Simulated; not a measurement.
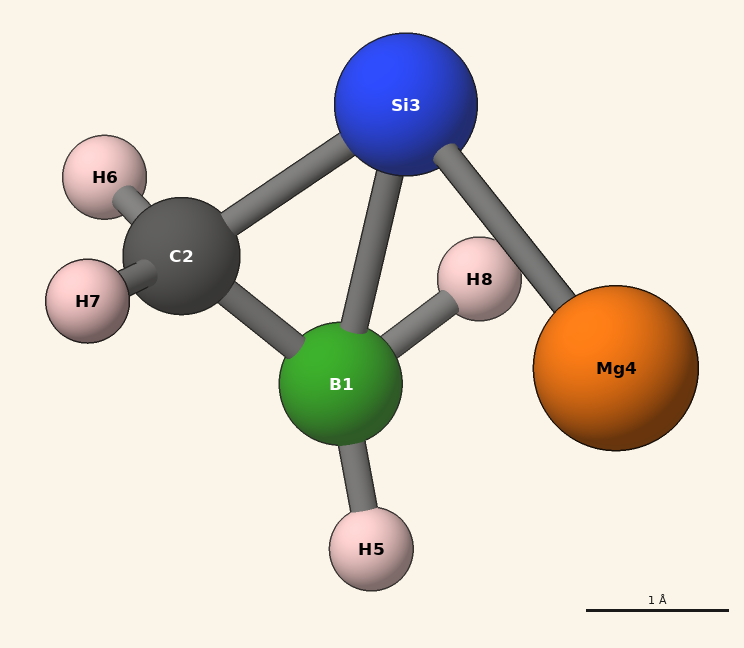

Atoms carry their numbers in the input. The species has charge +1 and is a spin singlet. The geometry was computed by an optimisation with PBE0-D4/def2-TZVP. No frequency run is at hand to confirm it as a minimum.

Give these bond angles: B1–C2–Si3, B1–C2–H6, B1–Si3–C2, B1–Si3–Mg4, C2–B1–H5, C2–Si3–Mg4, Si3–B1–H5, Si3–B1–H8, Si3–C2–H6, Si3–C2–H7, H5–B1–H8, H6–C2–H7.

```json
{"angle": "B1–C2–Si3", "degrees": "76.2"}
{"angle": "B1–C2–H6", "degrees": "116.6"}
{"angle": "B1–Si3–C2", "degrees": "43.2"}
{"angle": "B1–Si3–Mg4", "degrees": "68.9"}
{"angle": "C2–B1–H5", "degrees": "138.3"}
{"angle": "C2–Si3–Mg4", "degrees": "97.4"}
{"angle": "Si3–B1–H5", "degrees": "153.0"}
{"angle": "Si3–B1–H8", "degrees": "56.5"}
{"angle": "Si3–C2–H6", "degrees": "102.6"}
{"angle": "Si3–C2–H7", "degrees": "124.6"}
{"angle": "H5–B1–H8", "degrees": "112.3"}
{"angle": "H6–C2–H7", "degrees": "111.4"}
```

Time and hardware: the PBE0-D4/def2-TZVP run behind this (8 atoms in its input) took 31 s on 2 threads of Intel Xeon Platinum 8259CL. The host was shared, so the time is rough. The program was a development build.
